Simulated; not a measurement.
# Settings and their price: random alloy of the zinc-blende GaP-GaAs line, x = 0.875 (64 atoms)

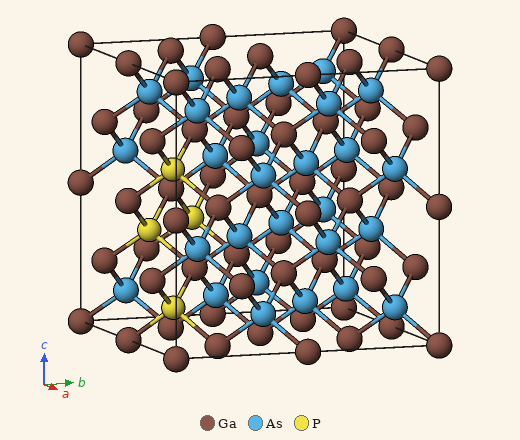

The cell (gallium brown, arsenic blue, phosphorus yellow). Bonds to atoms that aren't drawn are left out. Some periodic images of atoms are drawn too.

The cell holds 64 atoms: 32 Ga, 28 As and 4 P. Cell: a = 11.440 Å, b = 11.440 Å, c = 11.440 Å, α = 90.0°, β = 90.0°, γ = 90.0°. It derives from GaP and GaAs. Zinc-blende GaP-GaAs: 64 atoms, 28 of 32 P sites given to As at random, cell and internal coordinates interpolated linearly between the end members (Vegard's rule); not relaxed, displaced by a Gaussian of 0.02 Å. Lattice constants are starting values near those of PBE.

Geometry: as built.

Reference run: Kohn-Sham DFT, PBE, PAW (set soft_2), plane waves, cutoff 420 eV, Γ point, fixed occupations.

| Quantity | Value |
| --- | --- |
| r.m.s. force component | 0.2567 eV/Å |
| pressure | 0.02625 GPa |
| gap (highest filled to lowest empty level) | 0.2629 eV |
| SCF cycles | 9 |
| time | 34 s on 4 threads of Arm Neoverse V2, shared host |

**Question.** The same geometry is run again with each of these changes. How far do the results move, and how long does each run take?
- accuracy high
- k-mesh 2×2×2
- cutoff 300 eV
- dispersion D3(BJ)
- cutoff 600 eV
- spin polarised

Each row is set against the plane-wave reference (Kohn-Sham DFT, PBE, PAW (set soft_2), plane waves; r.m.s. force component 0.257 eV/Å). Energies are set beside the reference only for runs with its functional, potentials and electron count. The program adds a Pulay correction for the finite basis to its stress, so pressure follows the cutoff otherwise than in a code without one. Times are for 4 threads of Arm Neoverse V2, shared host. The reference's time includes grids, which some other runs skip.

```
              run  Δ force, r.m.s. (meV/Å)  share of r.m.s. force (%)  Δ energy (meV/atom)  Δ pressure (GPa)  Δ gap (eV)  cycles     time  host memory (GiB)
        reference                        -                          -                    -                 -           -       9     34 s                2.3
    accuracy high                    0.001                     6.0e-4                    0                 0           0      11     36 s                2.4
     k-mesh 2×2×2                     7.25                       2.82                -91.7            -0.126      0.0149       9  5.7 min                5.9
    cutoff 300 eV                     4.11                       1.60                 85.8            -0.143     -0.0076       9     22 s                1.6
dispersion D3(BJ)                    0.643                      0.250                    -             -2.29           0       9     32 s                2.3
    cutoff 600 eV                    0.073                     0.0283                -1.17            0.0015      6.0e-4       9     54 s                3.6
 spin polarised §                    0.002                     7.0e-4                    0                 0           0      11     38 s                2.6
```

§ No starting moments were typed, so this run doesn't test for magnetism.

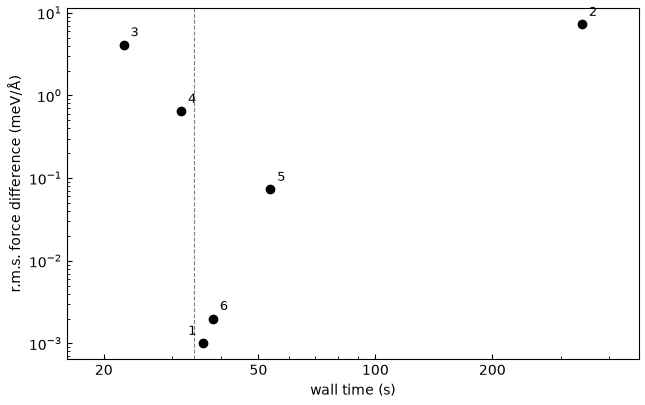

Force difference from the reference against wall time; the dashed line marks the reference's time. Points: 1 accuracy high; 2 k-mesh 2×2×2; 3 cutoff 300 eV; 4 dispersion D3(BJ); 5 cutoff 600 eV; 6 spin polarised.

Accuracy high had no effect here: forces stay within 0.002 meV/Å and the energy within 0.002 meV/atom. The change to dispersion D3(BJ) moves the forces by 0.64 meV/Å r.m.s. (0.25 %). Left aside, for changing more than the model or being in doubt: spin polarised (0.002 meV/Å). Among numerical settings that move the forces the force difference runs from 0.073 meV/Å (cutoff 600 eV) to 7.2 meV/Å (k-mesh 2×2×2). The tighter setting k-mesh 2×2×2 moves forces by 2.8 %, so the reference isn't converged in that respect. 

[Logs are printed without paths, hosts, clocks, repeated set-up lines and the standing remarks that a program may print on its own settings, such as how far it seeks lower states.]

[Hosts, paths, dates, database ids (printed as entryN), source tags and the programs' standing remarks are cut or masked in the printed files.]
